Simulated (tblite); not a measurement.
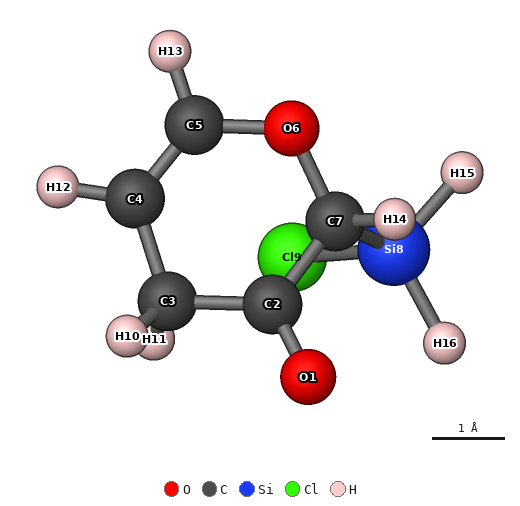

Fig. 1: The input geometry (ball-and-stick view, seen at a tilt; atoms are numbered from 1 in the order of the input).

# Geometry relaxation of C$_{5}$H$_{7}$ClO$_{2}$Si

System: C$_{5}$H$_{7}$ClO$_{2}$Si.
Method: GFN2-xTB geometry optimisation, gas phase (tblite 0.8.0).

It belongs to a series of runs on one base structure; here: C replaced by Si.

**Output**
```
step      E/eV     max force
  0    -780.90642    2.755
  1    -781.00249    3.253
  2    -781.08068    0.375
  3    -781.09249    0.307
  4    -781.10113    0.278
  5    -781.10721    0.288
  6    -781.11707    0.245
  7    -781.12489    0.237
  8    -781.13026    0.241
  9    -781.13685    0.185
 10    -781.14127    0.184
 11    -781.14541    0.152
 12    -781.14878    0.164
 13    -781.15153    0.128
 14    -781.15356    0.097
 15    -781.15513    0.092
 16    -781.15651    0.113
 17    -781.15772    0.096
 18    -781.15863    0.079
 19    -781.15932    0.063
 20    -781.15992    0.057
 21    -781.16043    0.048
 22    -781.16081    0.056
 23    -781.16114    0.050
 24    -781.16147    0.046
 25    -781.16181    0.045
 26    -781.16206    0.030
 27    -781.16218    0.019
 28    -781.16225    0.019
 29    -781.16230    0.020
 30    -781.16235    0.016
 31    -781.16239    0.014
 32    -781.16242    0.011
 33    -781.16246    0.016
 34    -781.16250    0.020
 35    -781.16256    0.019
 36    -781.16260    0.015
 37    -781.16264    0.016
 38    -781.16266    0.013
 39    -781.16268    0.012
 40    -781.16270    0.009
```

**Trajectory as extended XYZ (Å, eV, eV/Å), 7 of the 41 frames kept, from step=0 to step=40**
```
16
Properties=species:S:1:pos:R:3:forces:R:3 step=0 energy=-780.90642
O     0.5348   -0.0900    2.3926   -0.8720   0.4450  -2.5750
C     0.0384   -0.0024    1.2511    1.3370  -0.6010   2.1160
C    -1.1533   -0.8348    0.8704   -0.4570   0.8060  -0.2570
C    -1.8719   -0.1944   -0.2911   -0.4150  -0.4890   0.0870
C    -1.3959    0.8422   -0.9558    0.0710   0.2300  -0.2680
O    -0.2044    1.4630   -0.7548    0.3100  -0.5500   0.0290
C     0.7063    0.8341    0.1641   -1.2320   0.5870   1.2120
Si    2.1584   -0.0933   -0.6026    0.9840  -1.0870  -0.9660
Cl    1.4853   -1.7327   -1.6565    0.1250   0.5930   0.3960
H    -1.8437   -0.8811    1.7305    0.3210  -0.1700  -0.1730
H    -0.8416   -1.8450    0.6068    0.1150  -0.1150   0.1040
H    -2.8434   -0.6169   -0.5533    0.3900   0.2290   0.0700
H    -1.9433    1.3235   -1.7608    0.1330  -0.0510   0.1250
H     1.1684    1.6732    0.6986    0.0280   0.0840   0.0050
H     2.8889    0.7672   -1.5708   -0.3680  -0.1610   0.3260
H     3.1094   -0.6038    0.4202   -0.4710   0.2490  -0.2310
16
Properties=species:S:1:pos:R:3:forces:R:3 step=7 energy=-781.12489
O     0.5578   -0.0923    2.3598    0.0270  -0.1070   0.1410
C     0.0598   -0.0130    1.2616    0.0210  -0.0210  -0.0730
C    -1.1562   -0.8093    0.8554    0.0360  -0.0490   0.0460
C    -1.8839   -0.1963   -0.3003    0.0150  -0.0600   0.0900
C    -1.3820    0.8275   -0.9695    0.1120   0.0590  -0.0990
O    -0.1637    1.3922   -0.7763   -0.0020   0.0740  -0.1770
C     0.6995    0.8407    0.2137   -0.2080   0.1120   0.0230
Si    2.1542   -0.1254   -0.6277    0.0710  -0.0220  -0.0240
Cl    1.4654   -1.7056   -1.6388   -0.1230  -0.0150  -0.0110
H    -1.8125   -0.9030    1.7235   -0.0530   0.0440   0.0720
H    -0.8327   -1.8300    0.6232    0.0900  -0.0390  -0.0830
H    -2.8490   -0.6006   -0.5581    0.0120   0.0620   0.0480
H    -1.9163    1.3303   -1.7652    0.1310  -0.0370   0.0030
H     1.1607    1.6991    0.7199   -0.0550  -0.0500  -0.0360
H     2.8354    0.7734   -1.5488   -0.0940   0.0860  -0.0430
H     3.0560   -0.5788    0.4164    0.0220  -0.0350   0.1210
16
Properties=species:S:1:pos:R:3:forces:R:3 step=13 energy=-781.15153
O     0.5820   -0.1306    2.3546    0.0250   0.0000   0.0330
C     0.0650   -0.0206    1.2655    0.0590   0.0220  -0.0560
C    -1.1471   -0.8185    0.8605    0.0180   0.0740  -0.0230
C    -1.8665   -0.1877   -0.2923   -0.0440  -0.0300  -0.0010
C    -1.3506    0.8090   -0.9932    0.0260   0.0610  -0.0160
O    -0.1285    1.3623   -0.8214    0.0360   0.0210   0.0690
C     0.6877    0.8478    0.2245    0.1030  -0.0110  -0.0110
Si    2.1449   -0.1295   -0.6179   -0.0200   0.1000   0.0770
Cl    1.4027   -1.6899   -1.6284   -0.0390   0.0320   0.0350
H    -1.8019   -0.9078    1.7333   -0.0020  -0.0620  -0.0500
H    -0.8022   -1.8289    0.6081   -0.0480  -0.0230  -0.0030
H    -2.8453   -0.5623   -0.5365   -0.0450   0.0090   0.0340
H    -1.8682    1.3185   -1.7921   -0.0330  -0.0980  -0.0610
H     1.1318    1.7153    0.7246   -0.0250  -0.0240  -0.0120
H     2.7614    0.8085   -1.5516   -0.0390  -0.0420   0.0230
H     3.0272   -0.5767    0.4508    0.0290  -0.0290  -0.0380
16
Properties=species:S:1:pos:R:3:forces:R:3 step=20 energy=-781.15992
O     0.5976   -0.1434    2.3523   -0.0060  -0.0090  -0.0290
C     0.0758   -0.0241    1.2656   -0.0340   0.0330  -0.0150
C    -1.1401   -0.8154    0.8554   -0.0220   0.0040   0.0140
C    -1.8647   -0.1800   -0.2908   -0.0110  -0.0090   0.0200
C    -1.3402    0.8054   -1.0016    0.0040  -0.0130  -0.0190
O    -0.1185    1.3610   -0.8256    0.0110  -0.0350   0.0440
C     0.6910    0.8564    0.2318    0.0350  -0.0100   0.0170
Si    2.1457   -0.1205   -0.6005   -0.0170   0.0360   0.0080
Cl    1.3648   -1.6659   -1.6037   -0.0270  -0.0190   0.0120
H    -1.7976   -0.9241    1.7218   -0.0030   0.0050   0.0410
H    -0.8080   -1.8278    0.5938    0.0200  -0.0110  -0.0340
H    -2.8540   -0.5416   -0.5164    0.0200   0.0010  -0.0090
H    -1.8539    1.2794   -1.8242    0.0030   0.0170  -0.0210
H     1.1247    1.7259    0.7340   -0.0210   0.0110   0.0060
H     2.7313    0.8139   -1.5529    0.0300  -0.0090   0.0080
H     3.0386   -0.5902    0.4496    0.0190   0.0070  -0.0420
16
Properties=species:S:1:pos:R:3:forces:R:3 step=27 energy=-781.16218
O     0.5981   -0.1514    2.3508   -0.0060  -0.0020   0.0060
C     0.0732   -0.0240    1.2666   -0.0060   0.0060   0.0150
C    -1.1442   -0.8136    0.8575    0.0060   0.0020  -0.0040
C    -1.8693   -0.1763   -0.2873    0.0060   0.0020   0.0040
C    -1.3353    0.7987   -1.0060   -0.0170   0.0050   0.0050
O    -0.1149    1.3560   -0.8244   -0.0060  -0.0140  -0.0050
C     0.6913    0.8600    0.2386    0.0040  -0.0070   0.0000
Si    2.1431   -0.1134   -0.5987    0.0090  -0.0060  -0.0070
Cl    1.3407   -1.6605   -1.5846   -0.0150  -0.0020   0.0030
H    -1.7941   -0.9301    1.7300    0.0030  -0.0030  -0.0190
H    -0.8060   -1.8209    0.5803   -0.0050  -0.0040   0.0150
H    -2.8569   -0.5395   -0.5173    0.0160   0.0040  -0.0060
H    -1.8406    1.2687   -1.8365   -0.0030   0.0080  -0.0070
H     1.1136    1.7338    0.7426   -0.0020  -0.0020   0.0070
H     2.7381    0.8128   -1.5520    0.0020   0.0090  -0.0140
H     3.0555   -0.5914    0.4288    0.0140   0.0040   0.0050
16
Properties=species:S:1:pos:R:3:forces:R:3 step=33 energy=-781.16246
O     0.5956   -0.1519    2.3537   -0.0040   0.0070   0.0000
C     0.0730   -0.0242    1.2685   -0.0050  -0.0120   0.0050
C    -1.1439   -0.8132    0.8573   -0.0050  -0.0090  -0.0020
C    -1.8689   -0.1756   -0.2875    0.0070  -0.0030  -0.0070
C    -1.3359    0.8001   -1.0060    0.0060  -0.0120   0.0040
O    -0.1132    1.3525   -0.8250   -0.0020   0.0100  -0.0090
C     0.6925    0.8582    0.2398   -0.0040   0.0000  -0.0020
Si    2.1450   -0.1128   -0.6002   -0.0030  -0.0070  -0.0010
Cl    1.3333   -1.6599   -1.5805    0.0020   0.0100   0.0080
H    -1.7951   -0.9314    1.7281   -0.0030   0.0060  -0.0050
H    -0.8057   -1.8214    0.5826   -0.0020   0.0040   0.0000
H    -2.8552   -0.5399   -0.5195   -0.0010   0.0010   0.0020
H    -1.8399    1.2703   -1.8379    0.0070   0.0000   0.0140
H     1.1110    1.7334    0.7445    0.0100   0.0020   0.0040
H     2.7386    0.8138   -1.5551   -0.0080  -0.0020  -0.0060
H     3.0612   -0.5890    0.4256    0.0050   0.0040  -0.0040
16
Properties=species:S:1:pos:R:3:forces:R:3 step=40 energy=-781.16270
O     0.5899   -0.1491    2.3571   -0.0010   0.0020   0.0060
C     0.0711   -0.0248    1.2697    0.0020  -0.0060   0.0020
C    -1.1442   -0.8152    0.8564   -0.0020  -0.0030   0.0000
C    -1.8661   -0.1785   -0.2902   -0.0020   0.0050  -0.0030
C    -1.3325    0.7986   -1.0060    0.0010   0.0070  -0.0010
O    -0.1100    1.3511   -0.8247    0.0020   0.0060   0.0040
C     0.6937    0.8568    0.2417    0.0010   0.0010   0.0050
Si    2.1457   -0.1116   -0.6005   -0.0020  -0.0040  -0.0030
Cl    1.3259   -1.6576   -1.5742    0.0040  -0.0080  -0.0010
H    -1.7995   -0.9301    1.7245    0.0020   0.0000   0.0060
H    -0.8064   -1.8240    0.5849    0.0030  -0.0020   0.0000
H    -2.8535   -0.5397   -0.5217   -0.0020  -0.0030  -0.0030
H    -1.8376    1.2729   -1.8342    0.0010  -0.0010  -0.0080
H     1.1126    1.7312    0.7474    0.0020   0.0050   0.0020
H     2.7332    0.8127   -1.5614   -0.0080   0.0010  -0.0030
H     3.0701   -0.5837    0.4198    0.0010   0.0010  -0.0020
```

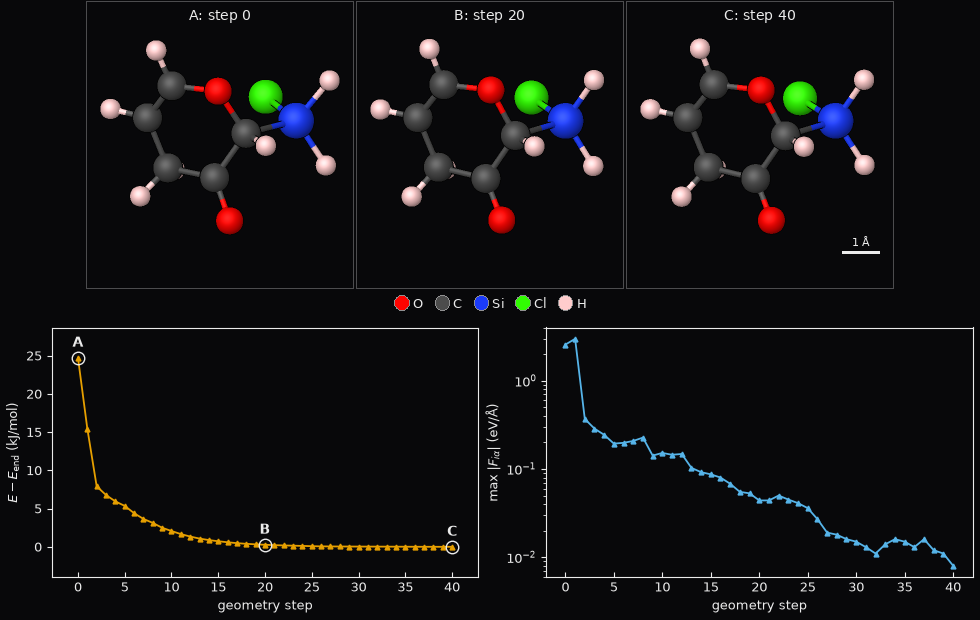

Fig. 2: Frames of the relaxation (ball-and-stick view, seen at a tilt) above the curves, on which the letters mark them (steps are counted from 0).

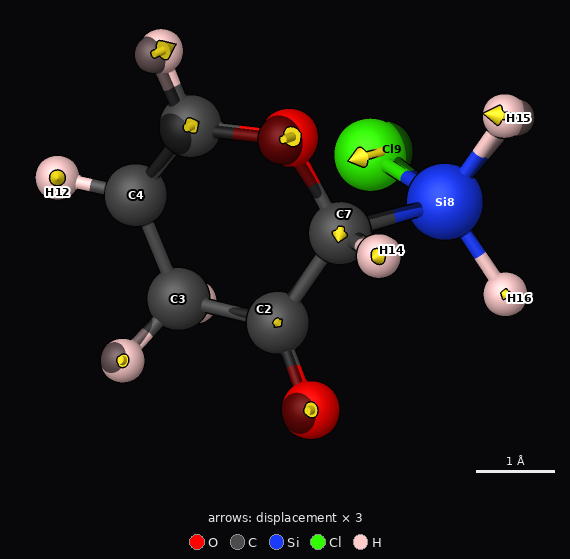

Fig. 3: Start (faint) and end (solid) with the displacements as yellow arrows, magnified 3 times (ball-and-stick view, seen at a tilt). The two geometries are laid on each other by the best rigid fit. The atom that moves furthest after the best rigid fit is Cl9 (0.19 Å). Largest moves by element: Cl 0.19 Å, H 0.16 Å, O 0.16 Å, C 0.09 Å, Si 0.02 Å. Among the contacts that change: Si8–Cl9 2.062 → 2.003 Å, C7–Si8 1.886 → 1.938 Å, O1–C2 1.248 → 1.211 Å, C2–C7 1.526 → 1.491 Å. Among the angles that change: O6–C7–Si8 116.3° → 105.7°, C7–Si8–H15 111.0° → 105.8°, H15–Si8–H16 109.4° → 114.3°. The energy falls by 24.7 kJ/mol in 40 geometry steps. The largest force component goes from 2.6 to 0.008 eV/Å. (Atoms are counted from 1 in the order of the input.)

The run was set up as follows.

**Input**
```
{"job": {"kind": "relax", "xc": "GFN2-xTB", "basis": "xTB"}, "charge": 0, "multiplicity": 1}
O      0.534800    -0.090000     2.392600
C      0.038400    -0.002400     1.251100
C     -1.153300    -0.834800     0.870400
C     -1.871900    -0.194400    -0.291100
C     -1.395900     0.842200    -0.955800
O     -0.204400     1.463000    -0.754800
C      0.706300     0.834100     0.164100
Si     2.158400    -0.093300    -0.602600
Cl     1.485300    -1.732700    -1.656500
H     -1.843700    -0.881100     1.730500
H     -0.841600    -1.845000     0.606800
H     -2.843400    -0.616900    -0.553300
H     -1.943300     1.323500    -1.760800
H      1.168400     1.673200     0.698600
H      2.888900     0.767200    -1.570800
H      3.109400    -0.603800     0.420200
```

The first line tells a small driver script what to run in tblite; the rest is the geometry in Å.

Launched with:
```bash
OMP_NUM_THREADS=1 python <driver script> task.json out
```

**Results in brief**

```tsv
quantity	value
outcome	converged
total energy	−781.1627 eV
hardware	1 CPU thread, shared host
wall time	0.61 s
peak memory	0.18 GiB
```

Hardware: one thread of Arm Neoverse N1. The machine was shared with other jobs.
